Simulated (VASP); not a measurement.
**Potential calculation of TaN**

- system: TaN (Fm-3m, 2 atoms in the cell)
- method: Kohn-Sham DFT of a periodic cell, PBE, VASP PAW PBE potentials, recommended, no spin polarisation (VASP 6.6.1)

The structure was built on a prototype by a generator; it need not be a known phase.

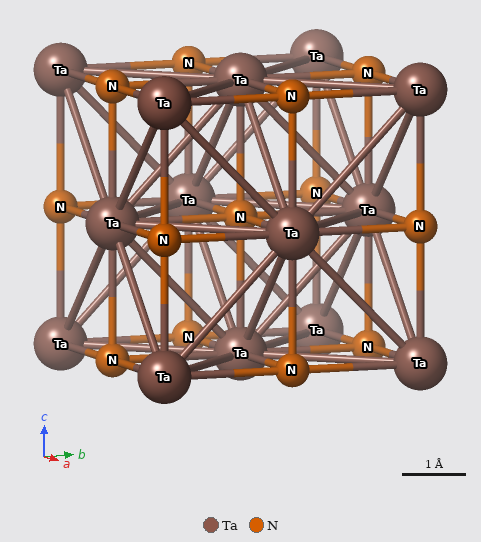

Figure 1. The structure (ball-and-stick view of the cell 4 times as large as that of the calculation, set on its symmetry axes, seen slightly off an axis). Near neighbours in the crystal (not all of them lie inside the picture): Ta has 6 N at 2.21 Å and 12 Ta at 3.13 Å; N has 6 Ta at 2.21 Å.

### INCAR
```
PREC = Accurate
ENCUT = 520
EDIFF = 1E-7
ISMEAR = 1
SIGMA = 0.1
LREAL = False
LASPH = True
NELM = 60
ALGO = Fast
ISIF = 2
LWAVE = False
LCHARG = True
GGA = PE
LVHAR = True
```

### KPOINTS
```
Automatic mesh
0
Gamma
  16 16 16
```

### POSCAR
```
TaN                                     
1.0
    0.0000000000      2.2100409025      2.2100409025
    2.2100409025      0.0000000000      2.2100409025
    2.2100409025      2.2100409025      0.0000000000
  Ta              N             
     1     1
Direct
     0.0000000000000000    0.0000000000000000    0.0000000000000000
     0.5000000000000000    0.5000000000000000    0.5000000000000000
```

Run as:
```bash
cat potpaw_PBE.64/Ta_pv/POTCAR potpaw_PBE.64/N/POTCAR > POTCAR
mpirun -np 1 vasp_std > vasp.out
```

### OSZICAR
```
N       E                     dE             d eps       ncg     rms          rms(c)
DAV:   1     0.969747636449E+02    0.96975E+02   -0.90923E+03  3480   0.138E+03
DAV:   2    -0.206880175171E+02   -0.11766E+03   -0.11204E+03  4220   0.340E+02
DAV:   3    -0.248132620537E+02   -0.41252E+01   -0.40379E+01  4340   0.607E+01
DAV:   4    -0.248593207627E+02   -0.46059E-01   -0.45947E-01  3992   0.616E+00
DAV:   5    -0.248599002317E+02   -0.57947E-03   -0.57938E-03  4356   0.550E-01    0.234E+01
RMM:   6    -0.218498643180E+02    0.30100E+01   -0.95785E+00  4301   0.213E+01    0.103E+01
RMM:   7    -0.218449533636E+02    0.49110E-02   -0.10458E+00  4331   0.878E+00    0.616E+00
RMM:   8    -0.218256851560E+02    0.19268E-01   -0.18660E-01  4123   0.345E+00    0.663E-01
RMM:   9    -0.218243765814E+02    0.13086E-02   -0.65411E-02  4605   0.170E+00    0.291E-01
RMM:  10    -0.218235536378E+02    0.82294E-03   -0.57195E-03  4306   0.734E-01    0.112E-01
RMM:  11    -0.218236184758E+02   -0.64838E-04   -0.12784E-03  4602   0.262E-01    0.359E-02
RMM:  12    -0.218236324202E+02   -0.13944E-04   -0.21206E-04  4679   0.113E-01    0.344E-02
RMM:  13    -0.218236326070E+02   -0.18679E-06   -0.36776E-05  4509   0.524E-02    0.505E-03
RMM:  14    -0.218236332970E+02   -0.68999E-06   -0.72692E-06  4844   0.223E-02    0.207E-03
RMM:  15    -0.218236334421E+02   -0.14508E-06   -0.11612E-06  4064   0.815E-03    0.213E-03
RMM:  16    -0.218236333778E+02    0.64328E-07   -0.36709E-07  3241   0.513E-03
   1 F= -.21823633E+02 E0= -.21823290E+02  d E =-.102933E-02
```

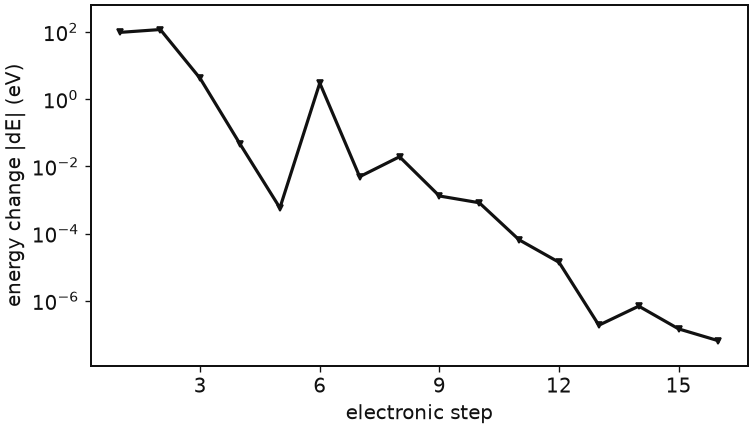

Figure 2. Convergence of the self-consistent field: energy change |dE| against the electronic step. It takes 16 electronic steps. The density is held fixed in the first few steps, and dE rises again when its update begins.

### Parts of OUTCAR
```
PREC = Accurate
   ENCUT = 520
   EDIFF = 1E-7
   ISMEAR = 1
   LREAL = False
   LASPH = True
   NELM = 60
   ISIF = 2
   GGA = PE

 ion  position               nearest neighbor table
   1  0.000  0.000  0.000-   2 2.21   2 2.21   2 2.21   2 2.21   2 2.21   2 2.21
   2  0.500  0.500  0.500-   1 2.21   1 2.21   1 2.21   1 2.21   1 2.21   1 2.21

  LATTYP: Found a face centered cubic cell.
 ALAT       =     4.4200818050

  Lattice vectors:

 A1 = (   0.0000000000,   2.2100409025,   2.2100409025)
 A2 = (   2.2100409025,   0.0000000000,   2.2100409025)
 A3 = (   2.2100409025,   2.2100409025,   0.0000000000)

Analysis of symmetry for initial positions (statically):
=====================================================================
 Subroutine PRICEL returns:
 Original cell was already a primitive cell.

 Routine SETGRP: Setting up the symmetry group for a
 face centered cubic supercell.

 Subroutine GETGRP returns: Found 48 space group operations
 (whereof 48 operations were pure point group operations)
 out of a pool of 48 trial point group operations.

The static configuration has the point symmetry O_h .

Analysis of symmetry for dynamics (positions and initial velocities):
=====================================================================
 Subroutine PRICEL returns:
 Original cell was already a primitive cell.

 Routine SETGRP: Setting up the symmetry group for a
 face centered cubic supercell.

 Subroutine GETGRP returns: Found 48 space group operations
 (whereof 48 operations were pure point group operations)
 out of a pool of 48 trial point group operations.

The dynamic configuration has the point symmetry O_h .

 Subroutine INISYM returns: Found 48 space group operations
 (whereof 48 operations are pure point group operations),
 and found     1 'primitive' translations

----------------------------------------------------------------------------------------

                                     Primitive cell

  volume of cell :      21.5889

  direct lattice vectors                    reciprocal lattice vectors
     0.000000000  2.210040902  2.210040902    -0.226240157  0.226240157  0.226240157
     2.210040902  0.000000000  2.210040902     0.226240157 -0.226240157  0.226240157
     2.210040902  2.210040902  0.000000000     0.226240157  0.226240157 -0.226240157

  length of vectors
     3.125469818  3.125469818  3.125469818     0.391859446  0.391859446  0.391859446

  position of ions in fractional coordinates (direct lattice)
     0.000000000  0.000000000  0.000000000
     0.500000000  0.500000000  0.500000000

  ion indices of the primitive-cell ions
   primitive index   ion index
                 1           1
                 2           2

----------------------------------------------------------------------------------------

 KPOINTS: Automatic mesh

Automatic generation of k-mesh.
 Grid dimensions read from file:
 generate k-points for:   16   16   16

 Generating k-lattice:

  Cartesian coordinates                     Fractional coordinates (reciprocal lattice)
    -0.014140010  0.014140010  0.014140010     0.062500000  0.000000000  0.000000000
     0.014140010 -0.014140010  0.014140010     0.000000000  0.062500000  0.000000000
     0.014140010  0.014140010 -0.014140010     0.000000000  0.000000000  0.062500000

  Length of vectors
     0.024491215  0.024491215  0.024491215

  Shift w.r.t. Gamma in fractional coordinates (k-lattice)
     0.000000000  0.000000000  0.000000000

 Subroutine IBZKPT returns following result:
 ===========================================

 Found    145 irreducible k-points:

 Following reciprocal coordinates:
            Coordinates               Weight
  0.000000  0.000000  0.000000      1.000000
  0.062500  0.000000  0.000000      8.000000
  0.125000  0.000000  0.000000      8.000000
  0.187500  0.000000  0.000000      8.000000
  0.250000  0.000000  0.000000      8.000000
  0.312500  0.000000  0.000000      8.000000
  0.375000  0.000000  0.000000      8.000000
  0.437500  0.000000  0.000000      8.000000
  0.500000  0.000000  0.000000      4.000000
  0.062500  0.062500  0.000000      6.000000
  0.125000  0.062500  0.000000     24.000000
  0.187500  0.062500  0.000000     24.000000
  0.250000  0.062500  0.000000     24.000000
  0.312500  0.062500  0.000000     24.000000
  0.375000  0.062500  0.000000     24.000000
  0.437500  0.062500  0.000000     24.000000
  0.500000  0.062500  0.000000     24.000000
 -0.437500  0.062500  0.000000     24.000000
 -0.375000  0.062500  0.000000     24.000000
 -0.312500  0.062500  0.000000     24.000000
 -0.250000  0.062500  0.000000     24.000000
 -0.187500  0.062500  0.000000     24.000000
 -0.125000  0.062500  0.000000     24.000000
 -0.062500  0.062500  0.000000     12.000000
 [... further k-points ...]
   k-points           NKPTS =    145   k-points in BZ     NKDIM =    145   number of bands    NBANDS=     12
   number of dos      NEDOS =    301   number of ions     NIONS =      2
   total plane-waves  NPLWV =  13824
   dimension x,y,z NGX =    24 NGY =   24 NGZ =   24
   dimension x,y,z NGXF=    48 NGYF=   48 NGZF=   48
   ions per type =               1   1
   NGX,Y,Z   is equivalent  to a cutoff of  12.77, 12.77, 12.77 a.u.
   NGXF,Y,Z  is equivalent  to a cutoff of  25.53, 25.53, 25.53 a.u.
 SYSTEM =  unknown system
   PREC   = accura    normal or accurate (medium, high low for compatibility)
   ISTART =      0    job   : 0-new  1-cont  2-samecut
   ICHARG =      2    charge: 1-file 2-atom 10-const
   ISPIN  =      1    spin polarized calculation?
   LNONCOLLINEAR =      F non collinear calculations
   LSORBIT =      F    spin-orbit coupling
   LASPH  =      T    aspherical Exc in radial PAW
   ENCUT  =  520.0 eV  38.22 Ry    6.18 a.u.   5.81  5.81  5.81*2*pi/ulx,y,z
   NELM   =     60;   NELMIN=  2; NELMDL= -5     # of ELM steps
   EDIFF  = 0.1E-06   stopping-criterion for ELM
   LREAL  =      F    real-space projection
   EDIFFG = 0.1E-05   stopping-criterion for IOM
   NSW    =      0    number of steps for IOM
   IBRION =     -1    ionic relax: 0-MD 1-quasi-New 2-CG
   NFREE  =      0    steps in history (QN), initial steepest desc. (CG)
   ISIF   =      2    stress and relaxation
   ISYM   =      2    0-nonsym 1-usesym 2-fastsym
   POTIM  = 0.5000    time-step for ionic-motion
   TEBEG  =    0.0;   TEEND  =   0.0 temperature during run
   PSTRESS=    0.0 pullay stress
   NELECT =      16.0000    total number of electrons
   NUPDOWN=      -1.0000    fix difference up-down
   EMIN   =  10.00;   EMAX   =-10.00  energy-range for DOS
   EFERMI =   0.00;   METHOD = LEGACY
   ISMEAR =     1;   SIGMA  =   0.10  broadening in eV -4-tet -1-fermi 0-gaus
   EFERMI_NEDOS =   21; number of points for ismear=-14 and -15
   IALGO  =     68    algorithm
   IMIX   =      4    mixing-type and parameters
     AMIX     =   0.40;   BMIX     =  1.00
     AMIX_MAG =   1.60;   BMIX_MAG =  1.00
  volume/ion in A,a.u.               =      10.79        72.84
  Fermi-wavevector in a.u.,A,eV,Ry     =   1.481510  2.799647 29.863035  2.194871
  Thomas-Fermi vector in A             =   2.595411
   LORBIT       =      0    0 simple, 1 ext, 2 COOP (PROOUT), +10 PAW based schemes
   GGA     = PE    functional components
   LHFCALC =     F    Hartree Fock is set to
   AEXX    =    0.0000 exact exchange contribution
   IVDW    =     0    specifies the selected vdW correction
   LEPSILON=     F    determine dielectric tensor
   LRPA    =     F    only Hartree local field effects (RPA)
 non-spin polarized calculation
 RMM-DIIS sequential band-by-band and
 Methfessel and Paxton  Order N= 1 SIGMA  =   0.10
  energy-cutoff  :      520.00
  volume of cell :       21.59
 maximum number of plane-waves:       604
   NGX = 11   NGY = 11   NGZ = 11

 number of electron      16.0000003 magnetization

 Free energy of the ion-electron system (eV)
  ---------------------------------------------------
  ext. energy  EPLUGINS =         0.00000000
  ---------------------------------------------------
  free energy    TOTEN  =       -21.82363338 eV

  energy without entropy =      -21.82260405  energy(sigma->0) =      -21.82329027

 E-fermi :   9.3676     XC(G=0): -13.3537     alpha+bet :-15.1198

 val. band max:        9.3582548579   @ k =  -0.2500   0.3750   0.1250
 cond. band min:       9.3721180590   @ k =  -0.3125   0.3125   0.1250
 fundamental gap:      0.0138632011
 Fermi energy:         9.3675852336

 k-point     1 :       0.0000    0.0000    0.0000
  band No.  band energies     occupation
      1     -26.4319      2.00000
      2     -26.4319      2.00000
      3     -26.4319      2.00000
      4      -9.3637      2.00000
      5       5.5911      2.00000
      6       5.5911      2.00000
      7       5.5911      2.00000
      8       7.3106      2.00000
      9       7.3106      2.00000
     10       7.3106      2.00000
     11       9.4355      0.09540
     12      10.7636     -0.00000

 k-point     2 :       0.0625    0.0000    0.0000
  band No.  band energies     occupation
      1     -26.4649      2.00000
      2     -26.4349      2.00000
      3     -26.4349      2.00000
      4      -9.2717      2.00000
      5       5.0854      2.00000
      6       5.2588      2.00000
      7       5.2588      2.00000
      8       7.4648      2.00000
      9       7.4648      2.00000
     10       7.5294      2.00000
     11       9.8185     -0.00000
     12      11.0583     -0.00000

 k-point     3 :       0.1250    0.0000    0.0000
  band No.  band energies     occupation
      1     -26.5576      2.00000
      2     -26.4436      2.00000
      3     -26.4436      2.00000
      4      -9.0053      2.00000
      5       4.0576      2.00000
      6       4.5681      2.00000
      7       4.5681      2.00000
      8       7.8254      2.00000
      9       7.8254      2.00000
     10       7.8537      2.00000
     11      10.7520     -0.00000
     12      11.8058      0.00000

 k-point     4 :       0.1875    0.0000    0.0000
  band No.  band energies     occupation
      1     -26.6933      2.00000
      2     -26.4564      2.00000
      3     -26.4564      2.00000
      4      -8.5930      2.00000
      5       2.9097      2.00000
      6       3.8320      2.00000
      7       3.8320      2.00000
      8       8.1844      2.00000
      9       8.3405      2.00000
     10       8.3405      2.00000
     11      11.9377      0.00000
     12      12.7405      0.00000

 k-point     5 :       0.2500    0.0000    0.0000
  band No.  band energies     occupation
      1     -26.8489      2.00000
      2     -26.4716      2.00000
      3     -26.4716      2.00000
      4      -8.0784      2.00000
      5       1.7868      2.00000
      6       3.1695      2.00000
      7       3.1695      2.00000
      8       8.6110      2.00000
      9       8.9912      2.00000
     10       8.9912      2.00000
     11      13.2070      0.00000
     12      13.6223      0.00000

 [... the levels of 18 k-points are left out ...]

 k-point    24 :      -0.0625    0.0625    0.0000
  band No.  band energies     occupation
      1     -26.5105      2.00000
      2     -26.4528      2.00000
      3     -26.4341      2.00000
      4      -9.1233      2.00000
      5       4.3959      2.00000
      6       4.7238      2.00000
      7       5.0593      2.00000
      8       7.4820      2.00000
      9       7.6912      2.00000
     10       7.9961      2.00000
     11       9.8326     -0.00000
     12      11.5865      0.00000

 [... further k-points ...]

------------------------ aborting loop because EDIFF is reached ----------------------------------------

  FORCE on cell =-STRESS in cart. coord.  units (eV):
  Direction    XX          YY          ZZ          XY          YZ          ZX
  --------------------------------------------------------------------------------------
  -------------------------------------------------------------------------------------
  Total        0.0169320      0.0169320      0.0169320     -0.0000000     -0.0000000     -0.0000000
  in kB        1.2565746      1.2565746      1.2565746     -0.0000000     -0.0000000     -0.0000000
  external PRESSURE =       1.2565746 kB  Pullay stress =       0.0000000 kB

 VOLUME and BASIS-vectors are now :
 -----------------------------------------------------------------------------
  energy-cutoff  :      520.00
  volume of cell :       21.59
      direct lattice vectors                 reciprocal lattice vectors
     0.000000000  2.210040902  2.210040902    -0.226240157  0.226240157  0.226240157
     2.210040902  0.000000000  2.210040902     0.226240157 -0.226240157  0.226240157
     2.210040902  2.210040902  0.000000000     0.226240157  0.226240157 -0.226240157

 POSITION                                       TOTAL-FORCE (eV/Angst)
 -----------------------------------------------------------------------------------
      0.00000      0.00000      0.00000        -0.000000      0.000000     -0.000000
      2.21004      2.21004      2.21004         0.000000     -0.000000      0.000000
 -----------------------------------------------------------------------------------
    total drift:                                0.000000     -0.000000     -0.000000

  FREE ENERGIE OF THE ION-ELECTRON SYSTEM (eV)
  ---------------------------------------------------
  free  energy   TOTEN  =       -21.8236333778 eV

  energy  without entropy=      -21.8226040485  energy(sigma->0) =      -21.82329027
```

### CONTCAR
```
TaN
   1.00000000000000
     0.0000000000000000    2.2100409024999998    2.2100409024999998
     2.2100409024999998    0.0000000000000000    2.2100409024999998
     2.2100409024999998    2.2100409024999998    0.0000000000000000
  Ta              N
     1     1
Direct
     0.0000000000000000    0.0000000000000000    0.0000000000000000
     0.5000000000000000    0.5000000000000000    0.5000000000000000

  0.00000000E+00  0.00000000E+00  0.00000000E+00
  0.00000000E+00  0.00000000E+00  0.00000000E+00
```

### Key numbers

```csv
quantity,value
outcome,converged
space group (tolerance 0.01 Å),Fm-3m (225)
electrons treated,16
free energy,−21.8236 eV
Fermi energy of the self-consistent step,9.368 eV
gap on the k-point mesh,none (metallic)
pressure,0.13 GPa
largest force (length of the vector),under 0.001 eV/Å
hardware,"1 thread of Intel Xeon @ 2.90GHz (Ice Lake), 64 GiB of memory available, shared host"
wall time,45 s
peak memory,0.17 GiB
```

Spin–orbit coupling is left out, which matters for Ta.
